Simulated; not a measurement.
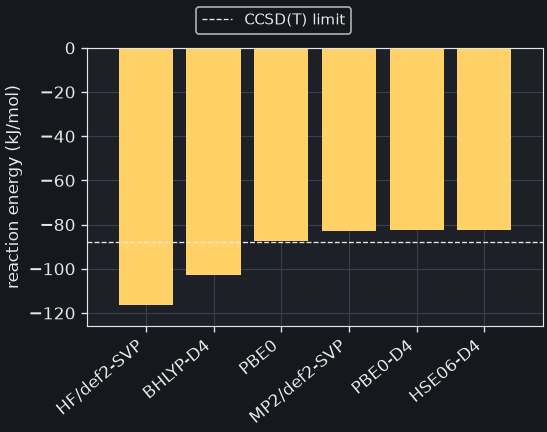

Electronic reaction energy of CH₇SSbSi ([SiH3][CH](S)[SbH2]) + SiH₂O (O[SiH]) [singlet] → Si₂H₄O ([SiH]O[SiH3]) [singlet] + CH₅SSb (S[CH2][SbH2]) (SMILES in brackets) at several levels (functionals in def2-TZVPP unless a basis is named), isolated molecules at PBE0-D4 triple-zeta geometries, minima by their frequencies, no zero-point or thermal terms. The line is frozen-core CCSD(T) at the basis limit (MP2 extrapolated from triple and quadruple zeta, plus CCSD(T) less MP2 in a smaller set). No dispersion term is added to PBE0. The distance of HF/def2-SVP and MP2/def2-SVP to the limit includes basis error. Core potentials past Kr.

What do zero-point energy and temperature add?

Zero-point change 0.4 kJ/mol; at 298.15 K and 1 bar the CCSD(T) limit plus thermal terms gives an enthalpy of reaction of −87.3 and a free energy of −93.4 kJ/mol (harmonic PBE0-D4 modes, ideal gas).

What range do the values span, the line included?

From −116.5 kJ/mol (HF/def2-SVP) to −82.4 kJ/mol (HSE06-D4).

Caveats: outer-core shells are correlated without core-valence functions, which makes the correlated values less sure; spin-orbit coupling is left out, and with Sb it can shift these values.
